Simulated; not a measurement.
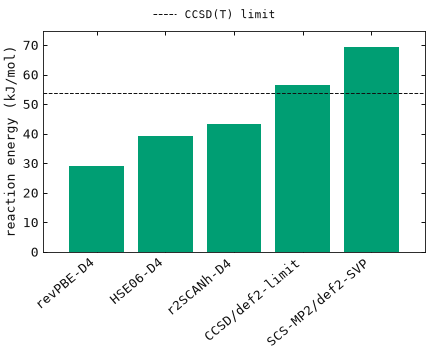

Electronic reaction energy of C₂H₈AlGaO (CO[CH2][AlH][GaH2]) + BSi₂H₇O (B[SiH](O)[SiH3]) → C₂H₈AlBO ([BH2][AlH][CH2]OC) + GaSi₂H₇O (O[SiH]([SiH3])[GaH2]) (SMILES in brackets) at several levels (functionals in def2-TZVPP unless a basis is named), isolated molecules at PBE0-D4 triple-zeta geometries, minima by their frequencies, no zero-point or thermal terms. The line is frozen-core CCSD(T) at the basis limit (MP2 extrapolated from triple and quadruple zeta, plus CCSD(T) less MP2 in a smaller set). The distance of SCS-MP2/def2-SVP to the limit includes basis error.

Q: What range do the values span, the line included?

A: From 29.2 kJ/mol (revPBE-D4) to 69.2 kJ/mol (SCS-MP2/def2-SVP).

Q: Give the values.

A:
```tsv
level	kJ/mol	less CCSD(T) limit
revPBE-D4	29.2	−24.6
HSE06-D4	39.1	−14.8
r2SCANh-D4	43.4	−10.4
CCSD/def2-limit	56.6	2.8
SCS-MP2/def2-SVP	69.2	15.4
CCSD(T) limit	53.8	0.0
```

Caveats: no scalar relativity up to krypton; outer-core shells are correlated without core-valence functions, which makes the correlated values less sure; one conformer of each flexible molecule.
